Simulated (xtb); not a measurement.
# GFN2-xTB run of C4H2N− (SMILES [C-]#CCC#N)

What is the vertical ionisation energy of C4H2N− at GFN2-xTB? 

The calculation is run with xtb 6.7.1.

4 further runs of the same task are left out: 4 set aside as unsound or not needed.

### Step 1. The structure to begin with

The species is C4H2N− (7 atoms), meant as a singlet with charge -1. As SMILES, `[C-]#CCC#N`. The shape is that of a GFN2-xTB optimisation.

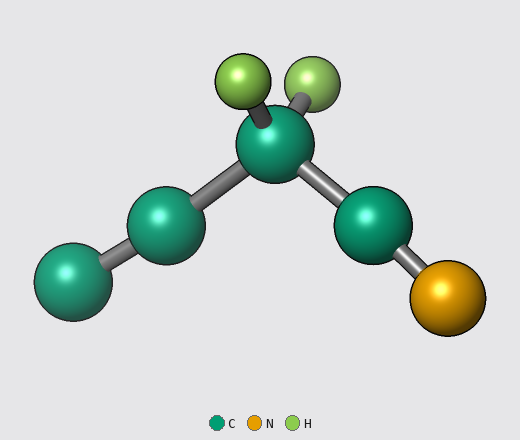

Viewed from a chosen angle; carbon teal, nitrogen amber, hydrogen green.

### Step 2. Energy and forces at GFN2-xTB

Input file mol.xyz:

```xyz
7

C     -0.70468000    -2.23496000     0.72968000
C     -0.48363000    -1.08988000     0.36549000
C     -0.35019000     0.34954000    -0.08389000
C      1.03026000     0.64214000    -0.26569000
N      2.17093000     0.79247000    -0.38757000
H     -0.88971000     0.50933000    -1.03396000
H     -0.77298000     1.03136000     0.67595000
```

On the command line:

```sh
$ xtb mol.xyz --chrg -1 --grad --json | tee run.log
```

Output:

```text
* xtb version 6.7.1
[...]
          :  # basis functions                  22          :
[...]
          :  # electrons                        24          :
[...]
          :  Hamiltonian                  GFN2-xTB          :
[...]
          :  net charge                         -1          :
          :  unpaired electrons                  0          :
[...]
   *** convergence criteria satisfied after 13 iterations ***
[...]
         ::                     SUMMARY                     ::
         :::::::::::::::::::::::::::::::::::::::::::::::::::::
         :: total energy             -12.517628042750 Eh    ::
         :: gradient norm              0.000800684482 Eh/a0 ::
         :: HOMO-LUMO gap              2.285552309262 eV    ::
         ::.................................................::
         :: SCC energy               -12.781014606441 Eh    ::
         :: -> isotropic ES            0.139170042986 Eh    ::
         :: -> anisotropic ES          0.009309111331 Eh    ::
         :: -> anisotropic XC          0.017956053519 Eh    ::
         :: -> dispersion             -0.004328911453 Eh    ::
         :: repulsion energy           0.263386563691 Eh    ::
         :: add. restraining           0.000000000000 Eh    ::
         :: total charge              -1.000000000000 e     ::
         :::::::::::::::::::::::::::::::::::::::::::::::::::::
[...]
        12        2.0000           -0.1038414              -2.8257 (HOMO)
        13                         -0.0198489              -0.5401 (LUMO)
[...]
     #   Z          covCN         q      C6AA      α(0)
     1   6 C        0.981    -0.450    53.366    12.270
     2   6 C        1.977    -0.188    36.486     9.755
     3   6 C        3.801    -0.022    20.967     6.519
     4   6 C        1.910     0.097    28.690     8.650
     5   7 N        0.911    -0.394    30.197     7.948
     6   1 H        0.923    -0.022     3.462     2.910
     7   1 H        0.922    -0.022     3.465     2.911
[...]
molecular dipole:
                 x           y           z       tot (Debye)
 q only:       -0.574       1.737      -0.492
   full:       -0.894       2.439      -0.685       6.828
molecular quadrupole (traceless):
[...]
          | TOTAL ENERGY              -12.517628042750 Eh   |
          | GRADIENT NORM               0.000800684482 Eh/α |
          | HOMO-LUMO GAP               2.285552309262 eV   |
           -------------------------------------------------
[...]
```

Standard error:

```text
normal termination of xtb
```

Run time: 0.043 s. Hardware: 1 thread of Intel Xeon Platinum 8488C (Sapphire Rapids), shared host.

### Step 3. Doublet neutral C4H2N

Input file input.xyz:

```xyz
7

C     -0.704680    -2.234960     0.729680
C     -0.483630    -1.089880     0.365490
C     -0.350190     0.349540    -0.083890
C      1.030260     0.642140    -0.265690
N      2.170930     0.792470    -0.387570
H     -0.889710     0.509330    -1.033960
H     -0.772980     1.031360     0.675950
```

On the command line:

```sh
$ xtb input.xyz --grad --json --uhf 1 --parallel 1 | tee xtb.out
```

Output:

```text
* xtb version 6.7.1
[...]
          :  # basis functions                  22          :
[...]
          :  # electrons                        23          :
[...]
          :  Hamiltonian                  GFN2-xTB          :
[...]
          :  net charge                          0          :
          :  unpaired electrons                  1          :
[...]
   *** convergence criteria satisfied after 12 iterations ***
[...]
         ::                     SUMMARY                     ::
         :::::::::::::::::::::::::::::::::::::::::::::::::::::
         :: total energy             -12.260943771265 Eh    ::
         :: gradient norm              0.088306930361 Eh/a0 ::
         :: HOMO-LUMO gap              4.855776466604 eV    ::
         ::.................................................::
         :: SCC energy               -12.524330334956 Eh    ::
         :: -> isotropic ES            0.009003196260 Eh    ::
         :: -> anisotropic ES          0.001874473975 Eh    ::
         :: -> anisotropic XC          0.020363201705 Eh    ::
         :: -> dispersion             -0.003508275656 Eh    ::
         :: repulsion energy           0.263386563691 Eh    ::
         :: add. restraining           0.000000000000 Eh    ::
         :: total charge               0.000000000001 e     ::
         :::::::::::::::::::::::::::::::::::::::::::::::::::::
[...]
        12        1.0000           -0.4115161             -11.1979 (HOMO)
        13                         -0.2330696              -6.3421 (LUMO)
[...]
     #   Z          covCN         q      C6AA      α(0)
     1   6 C        0.981    -0.068    38.047    10.360
     2   6 C        1.977    -0.013    31.402     9.050
     3   6 C        3.801    -0.020    20.926     6.513
     4   6 C        1.910     0.127    27.991     8.544
     5   7 N        0.911    -0.216    25.702     7.332
     6   1 H        0.923     0.095     1.834     2.118
     7   1 H        0.922     0.095     1.834     2.118
[...]
molecular dipole:
                 x           y           z       tot (Debye)
 q only:       -0.819       0.409      -0.070
   full:       -1.254       0.367      -0.028       3.321
molecular quadrupole (traceless):
[...]
          | TOTAL ENERGY              -12.260943771265 Eh   |
          | GRADIENT NORM               0.088306930361 Eh/α |
          | HOMO-LUMO GAP               4.855776466604 eV   |
           -------------------------------------------------
[...]
```

Standard error:

```text
normal termination of xtb
```

Wall time 0.047 s (1 thread of Intel Xeon Platinum 8488C (Sapphire Rapids), shared host).

### Step 4. Outcome

At GFN2-xTB:

| quantity | value |
| --- | --- |
| singlet C4H2N−: total energy | -12.51763 Eh |
| singlet C4H2N−: HOMO energy | -2.83 eV |
| singlet C4H2N−: LUMO energy | -0.54 eV |
| singlet C4H2N−: HOMO–LUMO gap | 2.29 eV |
| singlet C4H2N−: dispersion energy | -11.37 kJ/mol |
| singlet C4H2N−: largest force on an atom | 0.026 eV/Å |
| singlet C4H2N−: mean polarisability (D4 model) | 51.0 bohr³ |
| doublet neutral C4H2N: total energy | -12.26094 Eh |
| doublet neutral C4H2N: dipole moment | 3.32 D |
| doublet neutral C4H2N: HOMO energy (partly filled) | -11.20 eV |
| doublet neutral C4H2N: LUMO energy | -6.34 eV |
| doublet neutral C4H2N: dispersion energy | -9.21 kJ/mol |
| doublet neutral C4H2N: largest force on an atom | 2.983 eV/Å |
| doublet neutral C4H2N: mean polarisability (D4 model) | 46.0 bohr³ |
| vertical detachment energy (to the doublet neutral) | 6.985 eV |

What this shows: Removing an electron at fixed nuclei costs 6.98 eV (674 kJ/mol). xTB total energies overstate such differences by several eV unless an empirical shift is taken off; none is applied here. Mulliken charges (singlet C4H2N−) run from -0.45 on C1 to +0.10 on C4.
